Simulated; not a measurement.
# Zn3F2: what a guessed cell relaxes into, part 3 of 4

Aim: relax a trial structure of Zn3F2 and see where it ends.

DFT PBE, scalar-relativistic, plane waves, PAW.

### Step 5. Spin check on a coarse mesh

input.yaml reads:

```yaml
crystal:
  lattice:
    - [1.5848346239, 0.9150046967, 10.5911807803]
    - [-1.5848346239, 0.9150046967, 10.5911807803]
    - [0.0, -1.8300093934, 10.5911807803]
  atoms:
    - { symbol: Zn, position: [0.5, 0.5, 0.5] }
    - { symbol: Zn, position: [0.3613523054, 0.3613523054, 0.3613523054] }
    - { symbol: Zn, position: [0.6386476946, 0.6386476946, 0.6386476946] }
    - { symbol: F, position: [0.8019637179, 0.8019637179, 0.8019637179], spin: 1.0 }
    - { symbol: F, position: [0.1980362821, 0.1980362821, 0.1980362821], spin: 1.0 }
basis:
  ecutwfc: 420
kpoints:
  mp_grid: { grid: [6, 6, 6] }
hamiltonian:
  xc: pbe
scf:
  occupations: { method: gaussian, width: 0.1 }
  lower_state_search: "off"
output:
  forces: true
  stress: true
  eigenvalues: true
  populations: true
magnetization:
  spin_polarized: true
```

On the command line:

```
$ dft run input.yaml --threads 1 --pin off --max-ram 2560MiB --backend cpu --events-out ev --progress --plain --runs-dir out
```

The program printed (excerpt; [...] marks lines left out):

```text
[...]
SCF converged after 16 iterations
Magnetization: 0.0000 μB (25.0000 up, 25.0000 down)
Absolute magnetization: 0.0000 μB (∫|ρ↑−ρ↓|, with the PAW one-centre terms)
Spin contamination: 0.0000 ħ² per cell (⟨S²⟩ above its minimum at these occupations)
[...]
       -0.000000      -0.009453       0.000000
       -0.000000       0.000000       0.212932
  P = ⅓ Tr σ = 0.0647 GPa (0.647 kbar)
--- Band table (eV; the first three rows and the last of 64) ---
[...]
--- Löwdin populations: 5 sites ---
  site symbol       q [e]    m [muB]
     0     Zn     10.5136    -0.0000
     1     Zn     11.6212     0.0000
     2     Zn     11.6212     0.0000
     3      F      7.7014     0.0000
     4      F      7.7014     0.0000
  spilling = 0.016824 (of n_electrons = 50.000000)
```

It took 19 s on 1 thread of Intel Xeon at 2.70GHz, shared host; peak memory 0.46 GiB.

Site by site:

| atom | Löwdin electrons |
| --- | --- |
| Zn1 | 10.51 |
| Zn2 | 11.62 |
| Zn3 | 11.62 |
| F4 | 7.70 |
| F5 | 7.70 |

The Löwdin counts miss 0.84 of the 50 electrons, which the atomic orbitals do not span, so they are no charges.

The same cell is solved with trial moments on F. The largest site moment that stays is 0.00 μB and the cell's total 0.00 μB. The workflow keeps spin only above 0.25 μB on a site, so the next run goes without spin.

### Step 6. Full relaxation

The end of the coarse run is made exact in the group found at a tolerance of 0.06 Å and reduced to its primitive cell.

input.yaml reads:

```yaml
crystal:
  lattice:
    - [1.5848346239, 0.9150046967, 10.5911807803]
    - [-1.5848346239, 0.9150046967, 10.5911807803]
    - [0.0, -1.8300093934, 10.5911807803]
  atoms:
    - { symbol: Zn, position: [0.5, 0.5, 0.5] }
    - { symbol: Zn, position: [0.3613523054, 0.3613523054, 0.3613523054] }
    - { symbol: Zn, position: [0.6386476946, 0.6386476946, 0.6386476946] }
    - { symbol: F, position: [0.8019637179, 0.8019637179, 0.8019637179] }
    - { symbol: F, position: [0.1980362821, 0.1980362821, 0.1980362821] }
basis:
  ecutwfc: 420
kpoints:
  mp_grid: { grid: [12, 12, 12] }
hamiltonian:
  xc: pbe
scf:
  occupations: { method: gaussian, width: 0.1 }
output:
  forces: true
  stress: true
  eigenvalues: true
relax:
  adjacent_minimum: "off"
  f_tol: 0.01
  max_steps: 80
  cell: { stress_tol: 0.05 }
```

On the command line:

```
$ dft run input.yaml --threads 1 --pin off --max-ram 2560MiB --backend cpu --events-out ev --progress --plain --runs-dir out
```

The program printed:

```text
Warning: RAYON_NUM_THREADS=1 ignored (pool sized by the plan → 1); use --threads N
basis.fft_grid_basis auto: the FFT boxes are laid along the combinations [[1, 0, -1], [0, 1, -1], [0, 0, 1]] of the cell's own vectors, 3.170, 3.170 and 10.748 Å long. The dense box has 24×24×72 points. Along the cell's own vectors, as sized, it would have 72×72×72, 9.00 times as many. Of the 12 symmetry operations that the crystal satisfies within crystal.symmetry.tolerance (time reversal apart; of a slab, those that keep its plane) the dense box along the cell's own vectors carries 12, and the one as laid loses 8 of those. basis.fft_grid_basis: typed keeps the cell's own vectors: state it where this run's energies or levels are differenced outside the engine with another run's, or held beside a run that keeps those vectors.
[... 9 set-up lines as earlier in the session ...]
Crystal: 5 atoms, lattice volume = 92.152 Å³
Basis set: ecut = 420 eV, 1787 PW (Γ), FFT grids on a1−a3, a2−a3, a3, exchange–correlation on 48×48×144 points (8 copies of the dense FFT grid, shifted against one another)
Bands: 30, of which v1, the nominal top of the filled ones, is band 25 counted from 1 (24 counted from 0)
[... 1 set-up line as earlier in the session ...]
Space group: R-3m (ITA 166), of the structure as read, at distance tolerance 4.5e-5 Å
k-points: 189 of 1728
[... 8 set-up lines as earlier in the session ...]
SCF iter   1: F=—  HF=-11573.905747 eV  |F-HF|=—  |Δ(HF+E_count)|=         —  Δρ=3.15e-3  dr2=7.61e-2  ethr=1.77e-3  ⟨swp⟩=5.9  Hψ=24045  notcnv=0
preconditioner: auto → LDOS  [metal: Δε(μ)=0.005 eV  Ē_g=11.726 eV  σ=0.100 eV  W_gap=0.03  n_scr=26 (ndim 8)  ℏωp=27.4 eV  f_vac=0.209  D(μ)=0.64/eV (n_scr^D=2)  β→1.0]
SCF iter   2: F=—  HF=-11573.885973 eV  |F-HF|=—  |Δ(HF+E_count)|=   1.98e-2  Δρ=3.44e-3  dr2=9.74e-3  ethr=1.52e-4  ⟨swp⟩=2.4  Hψ=11594  notcnv=0  defer=127
SCF iter   3: F=—  HF=-11573.885134 eV  |F-HF|=—  |Δ(HF+E_count)|=   8.39e-4  Δρ=2.76e-3  dr2=5.31e-3  ethr=1.95e-5  ⟨swp⟩=2.0  Hψ=11115  notcnv=0  defer=127
SCF iter   4: F=—  HF=-11573.883533 eV  |F-HF|=—  |Δ(HF+E_count)|=   1.60e-3  Δρ=8.82e-4  dr2=7.30e-4  ethr=1.06e-5  ⟨swp⟩=2.1  Hψ=9709  notcnv=0  defer=45
SCF iter   5: F=—  HF=-11573.883349 eV  |F-HF|=—  |Δ(HF+E_count)|=   1.84e-4  Δρ=2.19e-4  dr2=3.93e-5  ethr=1.46e-6  ⟨swp⟩=2.1  Hψ=9864  notcnv=0  defer=45
SCF iter   6: F=—  HF=-11573.883370 eV  |F-HF|=—  |Δ(HF+E_count)|=   2.15e-5  Δρ=5.29e-5  dr2=1.66e-6  ethr=7.87e-8  ⟨swp⟩=2.0  Hψ=9074  notcnv=0  defer=45
SCF iter   7: F=—  HF=-11573.883371 eV  |F-HF|=—  |Δ(HF+E_count)|=   5.31e-8  Δρ=1.35e-5  dr2=1.45e-7  ethr=3.32e-9  ⟨swp⟩=2.0  Hψ=10272  notcnv=0  defer=45
SCF iter   8: F=-11573.883371 eV  HF=-11573.883371 eV  |F-HF|=1.03e-8  |Δ(HF+E_count)|=   1.04e-7  Δρ=4.40e-6  dr2=1.24e-8  ethr=2.00e-10  ⟨swp⟩=7.5  Hψ=24222  notcnv=0
SCF 1 converged in 8 iterations: F = -11573.883371 eV  dr2 = 1.24e-8
relax step   1: F+E_penalty+E_count = -11573.88337063 eV  Δ(F+E_penalty+E_count) = +0.000e0 eV  max|allowed force component| = 3.907e-1 eV/Å  Δτ_max = 0.0000 Å  P = -0.686 GPa  Ω = 92.152 Å³  (8 SCF iters, dr2 threshold 1.00e-7 eV, accepted)
Crystal: 5 atoms, lattice volume = 89.748 Å³
Basis set: ecut = 420 eV, 1751 PW (Γ), FFT grids on a1−a3, a2−a3, a3, exchange–correlation on 48×48×144 points (8 copies of the dense FFT grid, shifted against one another)
Initial density: handed on by an earlier stage of this run
Initial wavefunctions: those handed on with the density
iter 1 solved again at ethr=1.26e-4 eV; its pass at ethr=3.10e-3 eV (dr2=6.32e-2 eV) is discarded
SCF iter   1: F=—  HF=-11573.954833 eV  |F-HF|=—  |Δ(HF+E_count)|=         —  Δρ=7.32e-3  dr2=6.30e-2  ethr=1.26e-4  ⟨swp⟩=1.0  Hψ=29014  notcnv=0
preconditioner: auto → LDOS  [metal: Δε(μ)=0.025 eV  Ē_g=11.938 eV  σ=0.100 eV  W_gap=0.14  n_scr=26 (ndim 8)  ℏωp=27.7 eV  f_vac=0.195  D(μ)=0.93/eV (n_scr^D=4)  β→1.0]
SCF iter   2: F=—  HF=-11573.951005 eV  |F-HF|=—  |Δ(HF+E_count)|=   3.83e-3  Δρ=9.33e-3  dr2=5.40e-2  ethr=1.26e-4  ⟨swp⟩=2.1  Hψ=11479  notcnv=0  defer=3
SCF iter   3: F=—  HF=-11573.933729 eV  |F-HF|=—  |Δ(HF+E_count)|=   1.73e-2  Δρ=1.67e-3  dr2=3.13e-3  ethr=1.08e-4  ⟨swp⟩=2.0  Hψ=12517  notcnv=0  defer=66
SCF iter   4: F=—  HF=-11573.932942 eV  |F-HF|=—  |Δ(HF+E_count)|=   7.87e-4  Δρ=6.56e-4  dr2=2.71e-4  ethr=6.26e-6  ⟨swp⟩=2.0  Hψ=9884  notcnv=0  defer=66
SCF iter   5: F=—  HF=-11573.932992 eV  |F-HF|=—  |Δ(HF+E_count)|=   5.04e-5  Δρ=1.78e-4  dr2=2.41e-5  ethr=5.41e-7  ⟨swp⟩=2.0  Hψ=10000  notcnv=0  defer=66
SCF iter   6: F=—  HF=-11573.932991 eV  |F-HF|=—  |Δ(HF+E_count)|=   7.42e-7  Δρ=6.81e-5  dr2=3.58e-6  ethr=4.82e-8  ⟨swp⟩=2.0  Hψ=9901  notcnv=0  defer=65
SCF iter   7: F=—  HF=-11573.932993 eV  |F-HF|=—  |Δ(HF+E_count)|=   1.66e-6  Δρ=3.27e-5  dr2=8.25e-7  ethr=7.16e-9  ⟨swp⟩=2.0  Hψ=9909  notcnv=0  defer=64
SCF iter   8: F=-11573.932993 eV  HF=-11573.932993 eV  |F-HF|=1.09e-7  |Δ(HF+E_count)|=   1.34e-7  Δρ=9.32e-6  dr2=6.67e-8  ethr=1.00e-9  ⟨swp⟩=7.3  Hψ=25534  notcnv=0
SCF 2 converged in 8 iterations: F = -11573.932993 eV  dr2 = 6.67e-8
relax step   2: F+E_penalty+E_count = -11573.93299330 eV  Δ(F+E_penalty+E_count) = -4.962e-2 eV  max|allowed force component| = 2.372e-1 eV/Å  Δτ_max = 0.0336 Å  P = -0.265 GPa  Ω = 89.748 Å³  energy of the carried Pulay correction = +5.477e-3 eV  (8 SCF iters, dr2 threshold 5.00e-7 eV, accepted)
Crystal: 5 atoms, lattice volume = 89.103 Å³
Basis set: ecut = 420 eV, 1735 PW (Γ), FFT grids on a1−a3, a2−a3, a3, exchange–correlation on 48×48×144 points (8 copies of the dense FFT grid, shifted against one another)
iter 1 solved again at ethr=1.06e-4 eV; its pass at ethr=3.10e-3 eV (dr2=5.29e-2 eV) is discarded
SCF iter   1: F=—  HF=-11573.978619 eV  |F-HF|=—  |Δ(HF+E_count)|=         —  Δρ=5.83e-3  dr2=5.20e-2  ethr=1.06e-4  ⟨swp⟩=1.0  Hψ=32732  notcnv=0
preconditioner: auto → LDOS  [metal: Δε(μ)=0.023 eV  Ē_g=12.016 eV  σ=0.100 eV  W_gap=0.13  n_scr=20 (ndim 8)  ℏωp=27.8 eV  f_vac=0.195  D(μ)=1.32/eV (n_scr^D=4)  β→1.0]
SCF iter   2: F=—  HF=-11573.979988 eV  |F-HF|=—  |Δ(HF+E_count)|=   1.37e-3  Δρ=5.42e-3  dr2=6.91e-2  ethr=1.04e-4  ⟨swp⟩=3.0  Hψ=10698  notcnv=0  defer=1
SCF iter   3: F=—  HF=-11573.963651 eV  |F-HF|=—  |Δ(HF+E_count)|=   1.63e-2  Δρ=7.33e-4  dr2=5.38e-4  ethr=1.04e-4  ⟨swp⟩=2.1  Hψ=10890  notcnv=0  defer=54
SCF iter   4: F=—  HF=-11573.963727 eV  |F-HF|=—  |Δ(HF+E_count)|=   7.61e-5  Δρ=6.19e-4  dr2=2.13e-4  ethr=1.08e-6  ⟨swp⟩=2.0  Hψ=10374  notcnv=0  defer=54
SCF iter   5: F=—  HF=-11573.963834 eV  |F-HF|=—  |Δ(HF+E_count)|=   1.07e-4  Δρ=9.60e-5  dr2=1.68e-5  ethr=4.25e-7  ⟨swp⟩=2.0  Hψ=9884  notcnv=0  defer=54
SCF iter   6: F=—  HF=-11573.963839 eV  |F-HF|=—  |Δ(HF+E_count)|=   4.92e-6  Δρ=4.45e-5  dr2=1.40e-6  ethr=3.35e-8  ⟨swp⟩=2.0  Hψ=9928  notcnv=0  defer=54
SCF iter   7: F=—  HF=-11573.963838 eV  |F-HF|=—  |Δ(HF+E_count)|=   8.19e-7  Δρ=3.31e-5  dr2=5.51e-7  ethr=1.00e-9  ⟨swp⟩=8.5  Hψ=31435  notcnv=0
SCF iter   8: F=-11573.963838 eV  HF=-11573.963838 eV  |F-HF|=1.15e-9  |Δ(HF+E_count)|=   7.31e-8  Δρ=9.07e-6  dr2=5.27e-8  ethr=1.00e-9  ⟨swp⟩=5.8  Hψ=25699  notcnv=0
SCF 3 converged in 8 iterations: F = -11573.963838 eV  dr2 = 5.27e-8
relax step   3: F+E_penalty+E_count = -11573.96383818 eV  Δ(F+E_penalty+E_count) = -3.084e-2 eV  max|allowed force component| = 1.132e-1 eV/Å  Δτ_max = 0.0373 Å  P = +0.046 GPa  Ω = 89.103 Å³  energy of the carried Pulay correction = +6.973e-3 eV  (8 SCF iters, dr2 threshold 5.00e-7 eV, accepted)
[... from here on, the SCF cycles and remarks between the steps are left out ...]
relax step   4: F+E_penalty+E_count = -11573.97135795 eV  Δ(F+E_penalty+E_count) = -7.520e-3 eV  max|allowed force component| = 5.784e-2 eV/Å  Δτ_max = 0.0377 Å  P = -0.112 GPa  Ω = 88.439 Å³  energy of the carried Pulay correction = +8.521e-3 eV  (7 SCF iters, dr2 threshold 5.00e-7 eV, accepted)
relax step   5: F+E_penalty+E_count = -11573.97276897 eV  Δ(F+E_penalty+E_count) = -1.411e-3 eV  max|allowed force component| = 1.227e-2 eV/Å  Δτ_max = 0.0120 Å  P = +0.007 GPa  Ω = 88.700 Å³  energy of the carried Pulay correction = +7.912e-3 eV  (6 SCF iters, dr2 threshold 5.00e-7 eV, accepted)
relax step   6: F+E_penalty+E_count = -11573.97297028 eV  Δ(F+E_penalty+E_count) = -2.013e-4 eV  max|allowed force component| = 8.015e-3 eV/Å  Δτ_max = 0.0027 Å  P = +0.003 GPa  Ω = 88.628 Å³  energy of the carried Pulay correction = +8.080e-3 eV  (7 SCF iters, dr2 threshold 1.35e-8 eV, accepted)
relax step   7: F+E_penalty+E_count = -11573.97014231 eV  Δ(F+E_penalty+E_count) = +2.828e-3 eV  max|allowed force component| = 8.215e-3 eV/Å  Δτ_max = 0.0000 Å  P = -0.055 GPa  Ω = 88.628 Å³  stress off target by 1.42e-1 GPa  SCF on the basis re-selected at this cell (its energy is not comparable with the rows above)  (8 SCF iters)
relax step   8: F+E_penalty+E_count = -11573.97053854 eV  Δ(F+E_penalty+E_count) = -3.962e-4 eV  max|allowed force component| = 3.541e-3 eV/Å  Δτ_max = 0.0060 Å  P = +0.070 GPa  Ω = 88.650 Å³  energy of the carried Pulay correction = -4.866e-5 eV  (7 SCF iters, dr2 threshold 5.03e-8 eV, accepted)
relax step   9: F+E_penalty+E_count = -11573.96962083 eV  Δ(F+E_penalty+E_count) = +9.177e-4 eV  max|allowed force component| = 5.241e-3 eV/Å  Δτ_max = 0.0048 Å  P = -0.013 GPa  Ω = 89.099 Å³  energy of the carried Pulay correction = -1.107e-3 eV  (8 SCF iters, dr2 threshold 2.04e-8 eV, accepted)
relax step  10: F+E_penalty+E_count = -11573.96933018 eV  Δ(F+E_penalty+E_count) = +2.906e-4 eV  max|allowed force component| = 2.430e-4 eV/Å  Δτ_max = 0.0022 Å  P = -0.000 GPa  Ω = 89.229 Å³  energy of the carried Pulay correction = -1.413e-3 eV  (9 SCF iters, accepted)
relax step  11: F+E_penalty+E_count = -11573.97093461 eV  Δ(F+E_penalty+E_count) = -1.604e-3 eV  max|allowed force component| = 4.503e-4 eV/Å  Δτ_max = 0.0000 Å  P = +0.025 GPa  Ω = 89.229 Å³  stress off target by 6.61e-2 GPa  SCF on the basis re-selected at this cell (its energy is not comparable with the rows above)  (8 SCF iters)
relax step  12: F+E_penalty+E_count = -11573.97011014 eV  Δ(F+E_penalty+E_count) = +8.245e-4 eV  max|allowed force component| = 4.226e-4 eV/Å  Δτ_max = 0.0048 Å  P = +0.013 GPa  Ω = 89.623 Å³  energy of the carried Pulay correction = -9.335e-4 eV  (8 SCF iters, dr2 threshold 1.09e-8 eV, accepted)
iter 1 solved again at ethr=1.50e-7 eV; its pass at ethr=3.10e-3 eV (dr2=7.52e-5 eV) is discarded
SCF iter   1: F=—  HF=-11573.970742 eV  |F-HF|=—  |Δ(HF+E_count)|=         —  Δρ=9.64e-5  dr2=3.69e-7  ethr=1.50e-7  ⟨swp⟩=3.2  Hψ=39968  notcnv=0
preconditioner: auto → LDOS  [metal: Δε(μ)=0.022 eV  Ē_g=12.054 eV  σ=0.100 eV  W_gap=0.12  n_scr=20 (ndim 8)  ℏωp=27.7 eV  f_vac=0.204  D(μ)=1.13/eV (n_scr^D=4)  β→1.0]
SCF iter   2: F=—  HF=-11573.971057 eV  |F-HF|=—  |Δ(HF+E_count)|=   3.14e-4  Δρ=2.93e-5  dr2=4.26e-7  ethr=7.37e-10  ⟨swp⟩=2.2  Hψ=10479  notcnv=0
SCF iter   3: F=—  HF=-11573.971056 eV  |F-HF|=—  |Δ(HF+E_count)|=   1.06e-6  Δρ=1.55e-5  dr2=1.22e-7  ethr=7.37e-10  ⟨swp⟩=2.0  Hψ=10177  notcnv=0
SCF iter   4: F=—  HF=-11573.971057 eV  |F-HF|=—  |Δ(HF+E_count)|=   7.99e-7  Δρ=5.57e-6  dr2=1.57e-8  ethr=2.45e-10  ⟨swp⟩=2.0  Hψ=9765  notcnv=0
SCF iter   5: F=—  HF=-11573.971057 eV  |F-HF|=—  |Δ(HF+E_count)|=   8.82e-8  Δρ=1.05e-6  dr2=4.63e-10  ethr=3.13e-11  ⟨swp⟩=2.0  Hψ=10010  notcnv=0
SCF iter   6: F=-11573.971057 eV  HF=-11573.971057 eV  |F-HF|=3.37e-10  |Δ(HF+E_count)|=   1.05e-8  Δρ=2.06e-7  dr2=2.65e-11  ethr=1.00e-12  ⟨swp⟩=3.2  Hψ=25899  notcnv=0
SCF 13 converged in 6 iterations: F = -11573.971057 eV  dr2 = 2.65e-11
relax step  13: F+E_penalty+E_count = -11573.97105673 eV  Δ(F+E_penalty+E_count) = -9.466e-4 eV  max|allowed force component| = 4.177e-4 eV/Å  Δτ_max = 0.0000 Å  P = +0.020 GPa  Ω = 89.623 Å³  stress off target by 3.89e-2 GPa  SCF on the basis re-selected at this cell (its energy is not comparable with the rows above)  (6 SCF iters)
basis re-selected at this cell: Δ(F+E_penalty+E_count) = -9.466e-4 eV, ΔP = +0.006 GPa vs the last step (what re-selecting the basis moved, of the pressure what is left beyond the Pulay correction that the steps carried, after the strain that the cell walked since its last selection, with what the two solves' SCF thresholds leave and, on support functions, any second-order correction that the steps lacked; it is no measure of the basis error at this ecutwfc). This SCF's stress stands 3.89e-2 GPa from its target on what of the cell is left free (relax.cell.stress_tol is 5.00e-2 GPa) and its largest allowed force component is 4.18e-4 eV/Å (relax.f_tol is 1.00e-2 eV/Å): within both
SCF converged after 6 iterations
Free energy (F): -11573.971057 eV
Harris-Foulkes:  -11573.971057 eV  (|F-HF|=3.37e-10)
Internal energy: -11573.965430 eV  (E = F + TS)
E sigma→0 (E₀):  -11573.968243 eV
Entropy (-TS):   -0.005627 eV (-1.125 meV/atom)
Fermi energy:    5.742056 eV
--- Per-component energies (eV) ---
  E_band       = -126.963300
  E_kinetic    = 802.383533
  E_local      = -7933.846918  (includes V_loc(G=0)·N_el)
  E_nonlocal   = 1995.345416
  E_hartree    = 3348.301518
  E_xc         = -566.811631
  E_vxc        = -354.517771  (∫ρ·V_xc dr)
  E_paw        = -5890.378315  (= ΣΔE_a)
  E_vpaw       = -1332.933714  (= ΣTr[D̂ρ^β])
  E_aug_tail   = 0.002981  (compensation charges beyond the density's cutoff)
  E_ewald      = -3328.962014
  E_smearing   = -0.005627  (= −TS)
  E_closure    = -0.000000  (closes the sum)
  Σ components = -11573.971057   (vs F -11573.971057, Δ=0.00e0)
--- Forces (eV/Å), atoms counted from 1 ---
  atom   1  Zn    -0.00000000    -0.00000000     0.00000000
  atom   2  Zn     0.00000000     0.00000000     0.00041769
  atom   3  Zn    -0.00000000    -0.00000000    -0.00041769
  atom   4  F      0.00000000    -0.00000000    -0.00007016
  atom   5  F      0.00000000     0.00000000     0.00007016
  max |Σ_I F_I| component: 1.16e-18 eV/Å
--- Stress (GPa, compression-positive) ---
        0.009893      -0.000000       0.000000
       -0.000000       0.009893      -0.000000
        0.000000      -0.000000       0.038907
  P = ⅓ Tr σ = 0.0196 GPa (0.196 kbar)
--- Band table (eV; the first three rows and the last of 189) ---
  k-point 0: bands = ["-20.1682", "-19.5159", "-3.4887", "-3.1648", "-3.1648", "-2.4914", "-1.8783", "-1.7050", "-1.7050", "-1.5024", "-1.5024", "-1.4545", "-1.4545", "-1.3298", "-1.1875", "-1.1875", "-1.0084", "-1.0084", "-0.7719", "-0.4412", "-0.4150", "-0.4150", "1.0930", "1.0930", "1.8209", "5.0194", "6.6330", "9.3118", "12.5115", "14.4520"]
  k-point 1: bands = ["-20.1382", "-19.5115", "-3.4325", "-3.1834", "-3.1360", "-2.3552", "-1.8446", "-1.7735", "-1.7480", "-1.5168", "-1.4960", "-1.4660", "-1.4296", "-1.3370", "-1.2011", "-1.1846", "-1.0048", "-1.0042", "-0.9589", "-0.4103", "-0.3841", "-0.3667", "0.9541", "1.0708", "1.9552", "5.2644", "6.8127", "9.5288", "12.6647", "14.5316"]
  k-point 2: bands = ["-20.0545", "-19.5005", "-3.2967", "-3.2062", "-3.0595", "-2.0459", "-1.9976", "-1.8414", "-1.7739", "-1.5647", "-1.4843", "-1.4674", "-1.3624", "-1.3333", "-1.2171", "-1.2122", "-1.1667", "-0.9966", "-0.9580", "-0.4335", "-0.3907", "-0.2681", "0.6489", "1.0245", "2.3567", "5.9226", "7.3154", "10.1068", "13.0981", "13.2886"]
  k-point 188: bands = ["-20.1682", "-19.5159", "-3.4841", "-3.1647", "-3.1647", "-2.5047", "-1.8781", "-1.7050", "-1.7050", "-1.5024", "-1.5024", "-1.4544", "-1.4544", "-1.3343", "-1.1875", "-1.1875", "-1.0084", "-1.0084", "-0.7796", "-0.4148", "-0.4148", "-0.3863", "1.0932", "1.0932", "1.7284", "5.7304", "5.7521", "9.9953", "11.5277", "15.6239"]
--- Relaxed structure (10 steps of the walk, 10 accepted, 3 SCFs on fresh bases) ---
  F+E_penalty+E_count = -11573.97105673 eV   max|allowed force component| = 4.177e-4 eV/Å   (the final SCF, on the basis selected at the relaxed cell)
  cell:  # Å, volume = 89.6230 Å³
    - [1.522790955501152, 0.8791837680781162, 11.15702540189711]
    - [-1.522790955501152, 0.8791837680781162, 11.15702540189711]
    - [2.574782785383874e-32, -1.7583675361562348, 11.15702540189711]
  atoms:
    - { symbol: Zn, position: [0.5000000000000001, 0.5000000000000001, 0.5000000000000001] }
    - { symbol: Zn, position: [0.364002117103997, 0.364002117103997, 0.364002117103997] }
    - { symbol: Zn, position: [0.6359978828960035, 0.6359978828960035, 0.6359978828960033] }
    - { symbol: F, position: [0.8014938920613545, 0.8014938920613545, 0.8014938920613544] }
    - { symbol: F, position: [0.19850610793864598, 0.19850610793864598, 0.19850610793864598] }
```

It took 6.6 min on 1 thread of Intel Xeon at 2.70GHz, shared host; peak memory 0.67 GiB.

The steps of the relaxation:

```
step  energy from step 1 (eV/cell)  largest force component (eV/Å)  pressure (GPa)  volume (Å³)
   1                        0.0000                          0.3907           -0.69        92.15
   2                       -0.0496                          0.2372           -0.26        89.75
   3                       -0.0805                          0.1132            0.05        89.10
   4                       -0.0880                          0.0578           -0.11        88.44
   5                       -0.0894                          0.0123            0.01        88.70
   6                       -0.0896                          0.0080            0.00        88.63
   7                       -0.0868                          0.0082           -0.05        88.63
   8                       -0.0872                          0.0035            0.07        88.65
   9                       -0.0863                          0.0052           -0.01        89.10
  10                       -0.0860                          0.0002            0.00        89.23
  11                       -0.0876                          0.0004            0.03        89.23
  12                       -0.0867                          0.0004            0.01        89.62
  13                       -0.0877                          0.0004            0.02        89.62
```

Step 1 is the start. Steps 7, 11, 13 each repeat the geometry before them on a plane-wave basis chosen anew, so the energy can jump there without any move.

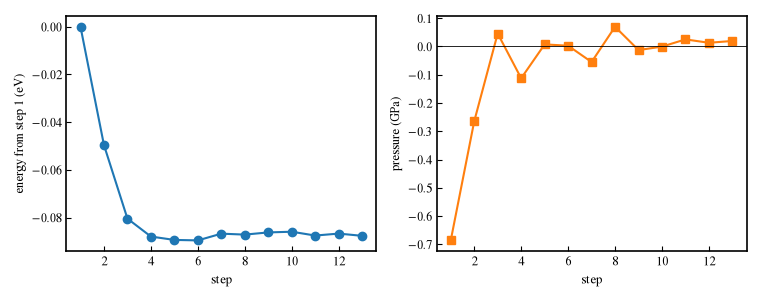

Energy and pressure along the relaxation.

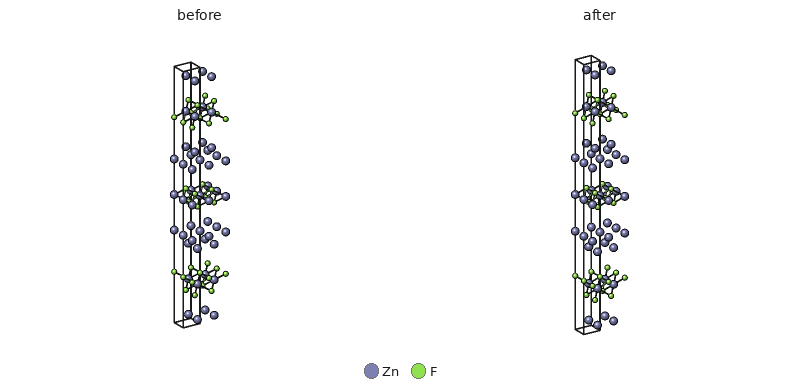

Before and after, at one scale.

Lengths and angles in the start's conventional setting:

|  | before | after | change |
| --- | --- | --- | --- |
| a (Å) | 3.170 | 3.046 | -3.9 % |
| b (Å) | 3.170 | 3.046 | -3.9 % |
| c (Å) | 31.774 | 33.471 | +5.3 % |
| volume (Å³/atom) | 18.43 | 17.92 | -2.7 % |
| shortest distance (Å) | 2.084 | 2.056 | -1.3 % |
| space group (0.01 Å) | R-3m | R-3m | same |

Forces and stress were held to the start's 12 operations: a distortion of lower symmetry was not tested.

[end of part 3 of 4]
